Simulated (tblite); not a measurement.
## C5H9Si (charge +1): frequency calculation

System: C5H9Si, charge +1, SMILES CC#C[Si+](C)C.
Method: GFN2-xTB harmonic vibrations, gas phase (tblite 0.8.0).

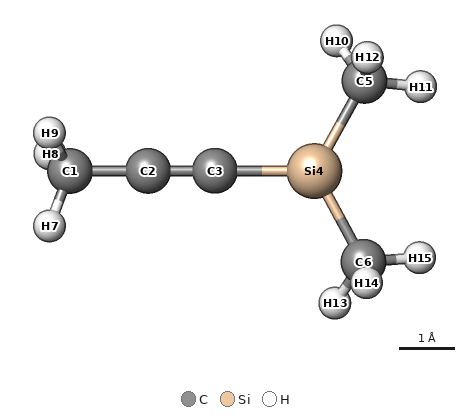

The structure (ball-and-stick view, seen on its broad side; atoms are numbered from 1 in the order of the input).

Key numbers

| quantity | value |
| --- | --- |
| outcome | converged |
| total energy | −449.9570 eV |
| zero-point energy | 74.2360 kcal/mol |
| hardware | 1 CPU thread, shared host |
| wall time | 0.8 s |
| peak memory | 0.87 GiB |

Input
```
{"job": {"kind": "ir", "xc": "GFN2-xTB", "basis": "xTB"}, "charge": 1, "multiplicity": 1}
C      3.760605    -0.069040    -0.246554
C      2.373865     0.077534     0.039312
C      1.190194     0.201530     0.282790
Si    -0.576452     0.391873     0.638179
C     -1.428304    -0.894215     1.708998
C     -1.474333     1.890372    -0.050991
H      4.148813     0.844199    -0.697379
H      3.908842    -0.897707    -0.939496
H      4.310374    -0.276648     0.671713
H     -1.055495    -1.896850     1.498950
H     -2.508200    -0.899146     1.558747
H     -1.247364    -0.702155     2.766457
H     -1.115892     2.143166    -1.048973
H     -1.310173     2.765301     0.577737
H     -2.551007     1.730003    -0.111544
```

The first line tells a small driver script what to run in tblite; the rest is the geometry in Å.

Launched with:
```bash
OMP_NUM_THREADS=1 python <driver script> task.json out
```

What the program printed
```
mode    cm-1     km/mol
  1     -32.2      0.00
  2       6.3      0.05
  3      29.0      0.01
  4      76.0      0.00
  5     111.9      2.60
  6     153.0      8.00
  7     218.6     49.27
  8     245.0     22.90
  9     327.5      5.50
 10     344.3      2.41
 11     541.0     30.02
 12     742.2     32.85
 13     764.6      0.00
 14     797.5      3.31
 15     834.2    122.46
 16     862.0    167.00
 17     867.7    265.12
 18     977.3     15.77
 19     986.5     13.25
 20    1165.2     16.74
 21    1352.2     75.99
 22    1357.9     36.04
 23    1366.2     44.58
 24    1389.8     23.91
 25    1390.5     23.70
 26    1403.1      0.22
 27    1408.9     20.60
 28    1410.3      6.37
 29    1414.9      8.75
 30    2260.8    913.74
 31    3003.5     15.36
 32    3006.6      0.56
 33    3007.9      0.71
 34    3008.1      0.46
 35    3008.7     12.31
 36    3010.4      0.93
 37    3014.8      5.75
 38    3015.1      8.22
 39    3017.1     16.43
ZPE 310.604  H(298)-E 339.992  G(298)-E 216.557 kJ/mol  S 414.00 J/(mol K)
```

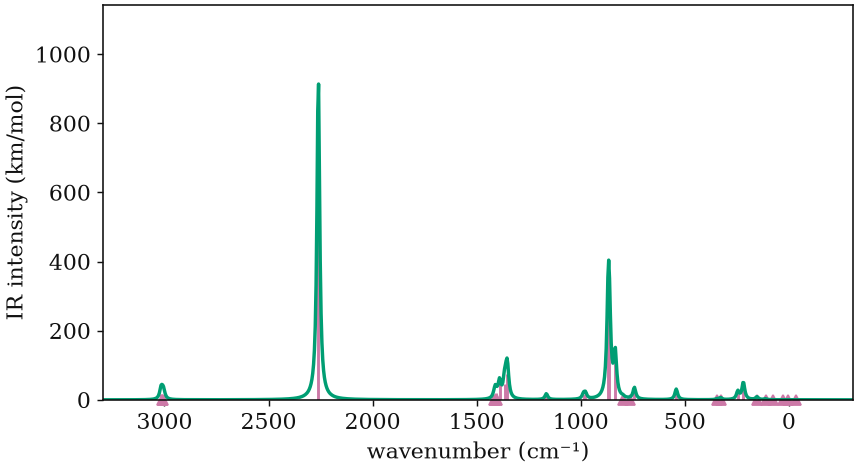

Harmonic infrared spectrum, unscaled: sticks (degenerate modes added up, dark ones marked on the axis) with a Lorentzian envelope of 16 cm⁻¹ full width, scaled to the tallest stick; imaginary modes are drawn at negative wavenumbers. 39 modes from 32i to 3017 cm⁻¹, 1 imaginary beyond 8i (32i cm⁻¹): not a clean minimum; so soft a mode can be a shallow saddle, an incomplete relaxation or noise of the force constants. The strongest line is at 2261 cm⁻¹ (914 km/mol).

Hardware: one thread of Intel Xeon Platinum 8259CL. The machine was shared with other jobs.
